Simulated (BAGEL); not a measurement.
**GeNH2F (SMILES [NH2][Ge][F]): B3LYP/6-31G(d) (density fitting with qzvpp-jkfit, spherical functions)**

Aim: the energy change on altering one bond length of GeNH2F at B3LYP/6-31G* (density fitting with qzvpp-jkfit, spherical functions), from 2 runs. 

The results are computed with BAGEL 1.2.2.

## Step 1: The structure to begin with

GeNH2F: 5 atoms, total charge 0, spin state singlet. SMILES: `[NH2][Ge][F]`. The coordinates come from a PBE0-D4/def2-TZVP relaxation. This is one conformer, not always the lowest.

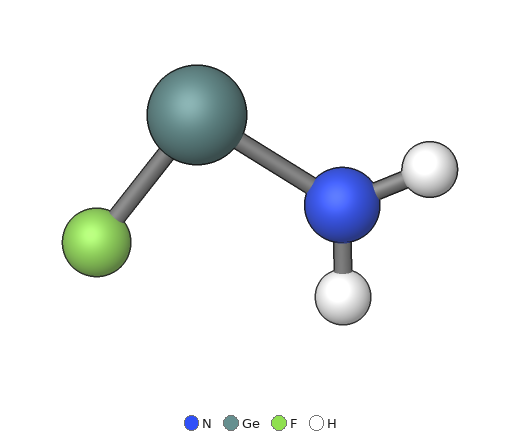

The structure, seen from a chosen angle (nitrogen blue, germanium teal, fluorine green, hydrogen white).

## Step 2: The energy at B3LYP/6-31G(d) (density fitting with qzvpp-jkfit, spherical functions)

Contents of input.json:

```json
{ "bagel": [

{
  "title": "molecule",
  "basis": "6-31gs.json",
  "df_basis": "qzvpp-jkfit",
  "angstrom": "true",
  "geometry": [
    { "atom": "N", "xyz": [   -0.477700,    0.347600,   -0.204700 ] },
    { "atom": "Ge", "xyz": [    0.434100,   -0.305200,    1.217200 ] },
    { "atom": "F", "xyz": [    1.598300,   -1.203900,    0.235500 ] },
    { "atom": "H", "xyz": [   -1.280100,    0.952600,   -0.130600 ] },
    { "atom": "H", "xyz": [   -0.224500,    0.135300,   -1.158700 ] }
  ]
},
{ "title": "ks", "xc_func": "b3lyp" },
{ "title": "print", "file": "orbitals.molden", "orbitals": "true" }

]}
```

The basis set 6-31G* is read from a file made from the Basis Set Exchange's data (not shown).

The run is started by

```sh
BAGEL_NUM_THREADS=1 BAGEL input.json > input.out
```

Standard output:

```text
* using 1 threads per process

  ===============================================================
  ===============================================================

  *** Geometry ***

  { "atom" : "N", "xyz" : [     -0.902722,      0.656869,     -0.386827 ] },
  { "atom" : "Ge", "xyz" : [      0.820330,     -0.576744,      2.300175 ] },
  { "atom" : "F", "xyz" : [      3.020349,     -2.275041,      0.445031 ] },
  { "atom" : "H", "xyz" : [     -2.419038,      1.800153,     -0.246798 ] },
  { "atom" : "H", "xyz" : [     -0.424244,      0.255680,     -2.189626 ] },

  Number of auxiliary basis functions:      456

  Since a DF basis is specified, we compute 2- and 3-index integrals:
    o Being stored without compression. Storage requirement is 0.015 GB

  Number of basis functions:       64
  Number of electrons      :       50

    * METHOD: MOLECULE                             0.20

  *** Kohn-Sham DFT ***

    * Removing 7454 points whose weight is below 1.00e-10
    * Grid points: 67076

  === Nuclear Repulsion ===
   188.5837836184

       - DIIS with orbital gradients will be used.

  === KS iteration (b3lyp / 6-31gs.json) ===
      0      -2151.13936130          0.13573563           0.20
      1      -1943.56837784          0.27595309           0.19
      2      -2132.71950628          0.13205240           0.19
      3      -2133.68969240          0.27409822           0.19
      4      -2140.41504899          0.23722602           0.20
      5      -2145.20546321          0.22464043           0.20
      6      -2145.20787585          0.22478788           0.20
      7      -2135.65532380          0.26486583           0.20
      8      -2138.72987576          0.18176232           0.20
      9      -2227.85757250          0.09310609           0.20
     10      -2191.69531407          0.38990180           0.20
     11      -2217.94958920          0.31685096           0.20
     12      -2181.93835128          0.35107937           0.20
     13      -2221.41452229          0.28195262           0.19
     14      -2214.32606018          0.15813405           0.19
     15      -2225.02061981          0.12138801           0.20
     16      -2232.32713593          0.02626522           0.20
     17      -2231.66609585          0.05996688           0.19
     18      -2232.56425160          0.01114209           0.20
     19      -2232.59188633          0.00665757           0.19
     20      -2232.60463365          0.00166302           0.20
     21      -2232.60556964          0.00024767           0.20
     22      -2232.60558659          0.00004640           0.20
     23      -2232.60558707          0.00000854           0.20
     24      -2232.60558709          0.00000201           0.20
     25      -2232.60558709          0.00000126           0.20
     26      -2232.60558709          0.00000026           0.20
     27      -2232.60558709          0.00000007           0.20
     28      -2232.60558709          0.00000003           0.20
     29      -2232.60558709          0.00000000           0.20
    * SCF iteration converged.

    * Permanent dipole moment:
           (    0.794344,    -0.593553,     0.176162) a.u.

    * METHOD: KS                                   6.15

    * METHOD: PRINT                                0.01

  ===============================================================
```

It took 6.6 s on 1 thread of Arm Neoverse V1, shared host; peak memory 0.25 GiB.

## Step 3: The distorted shape, same level

Contents of calc.json:

```json
{ "bagel": [

{
  "title": "molecule",
  "basis": "6-31gs.json",
  "df_basis": "qzvpp-jkfit",
  "angstrom": true,
  "geometry": [
    { "atom": "N", "xyz": [   -0.237017,    0.166128,   -0.226927 ] },
    { "atom": "Ge", "xyz": [    0.674783,   -0.486672,    1.194973 ] },
    { "atom": "F", "xyz": [    1.838983,   -1.385372,    0.213273 ] },
    { "atom": "H", "xyz": [   -1.280100,    0.952600,   -0.130600 ] },
    { "atom": "H", "xyz": [    0.016183,   -0.046172,   -1.180927 ] }
  ]
},
{
  "title": "ks",
  "xc_func": "b3lyp"
},
{
  "title": "print",
  "file": "orbitals.molden",
  "orbitals": true
}

]}
```

The basis set 6-31G* is read from a file made from the Basis Set Exchange's data (not shown).

The run is started by

```sh
BAGEL_NUM_THREADS=1 BAGEL calc.json > calc.out
```

Standard output:

```text
* using 1 threads per process

  ===============================================================
  ===============================================================

  *** Geometry ***

  { "atom" : "N", "xyz" : [     -0.447897,      0.313936,     -0.428830 ] },
  { "atom" : "Ge", "xyz" : [      1.275155,     -0.919677,      2.258172 ] },
  { "atom" : "F", "xyz" : [      3.475174,     -2.617974,      0.403028 ] },
  { "atom" : "H", "xyz" : [     -2.419038,      1.800153,     -0.246798 ] },
  { "atom" : "H", "xyz" : [      0.030581,     -0.087252,     -2.231629 ] },

  Number of auxiliary basis functions:      456

  Since a DF basis is specified, we compute 2- and 3-index integrals:
    o Being stored without compression. Storage requirement is 0.015 GB

  Number of basis functions:       64
  Number of electrons      :       50

    * METHOD: MOLECULE                             0.20

  *** Kohn-Sham DFT ***

    * Removing 7088 points whose weight is below 1.00e-10
    * Grid points: 67442

  === Nuclear Repulsion ===
   186.9888656065

       - DIIS with orbital gradients will be used.

  === KS iteration (b3lyp / 6-31gs.json) ===
      0      -2151.80495049          0.13318043           0.20
      1      -1945.36958264          0.27549588           0.20
      2      -2133.25445770          0.13185552           0.19
      3      -2133.76267329          0.27452968           0.20
      4      -2140.36377282          0.23815687           0.20
      5      -2145.23085894          0.22434349           0.20
      6      -2145.21856641          0.22449771           0.20
      7      -2136.69551689          0.26198011           0.20
      8      -2139.22148849          0.18156281           0.20
      9      -2227.95797674          0.09355804           0.19
     10      -2187.44775142          0.38155189           0.19
     11      -2209.52431324          0.36011104           0.19
     12      -2177.70299425          0.33620689           0.19
     13      -2196.61992530          0.38947055           0.19
     14      -2211.77090023          0.16761725           0.19
     15      -2223.52120313          0.13668404           0.19
     16      -2232.20182403          0.02844067           0.19
     17      -2230.92687425          0.08117857           0.20
     18      -2232.51663723          0.01205743           0.19
     19      -2232.55243425          0.00630431           0.19
     20      -2232.56347658          0.00203443           0.19
     21      -2232.56456237          0.00100987           0.19
     22      -2232.56486849          0.00004017           0.20
     23      -2232.56486912          0.00000981           0.20
     24      -2232.56486914          0.00000252           0.20
     25      -2232.56486915          0.00000069           0.20
     26      -2232.56486915          0.00000019           0.20
     27      -2232.56486915          0.00000013           0.20
     28      -2232.56486915          0.00000001           0.20
     29      -2232.56486915          0.00000000           0.20
    * SCF iteration converged.

    * Permanent dipole moment:
           (    0.811898,    -0.606980,     0.166104) a.u.

    * METHOD: KS                                   6.10

    * METHOD: PRINT                                0.01

  ===============================================================
```

Wall time 6.6 s (1 thread of Arm Neoverse V1, shared host); peak memory 0.25 GiB.

## Step 4: Summary of results

Level: B3LYP/6-31G* (density fitting with qzvpp-jkfit, spherical functions).

| quantity | value |
| --- | --- |
| first shape: total energy | -2232.60559 Eh |
| first shape: dipole moment | 2.56 D |
| first shape: HOMO energy | -7.33 eV |
| first shape: LUMO energy | -1.46 eV |
| first shape: HOMO–LUMO gap | 5.87 eV |
| distorted shape: total energy | -2232.56487 Eh |
| distorted shape: dipole moment | 2.61 D |
| distorted shape: HOMO energy | -7.35 eV |
| distorted shape: LUMO energy | -1.43 eV |
| distorted shape: HOMO–LUMO gap | 5.93 eV |
| energy change with the N1–H4 bond stretched from 1.008 to 1.310 Å | 1.108 eV |

With the N1–H4 bond stretched from 1.008 to 1.310 Å the energy rises by 1.11 eV (107 kJ/mol). The first shape isn't relaxed at this level, so the change isn't measured from a minimum.
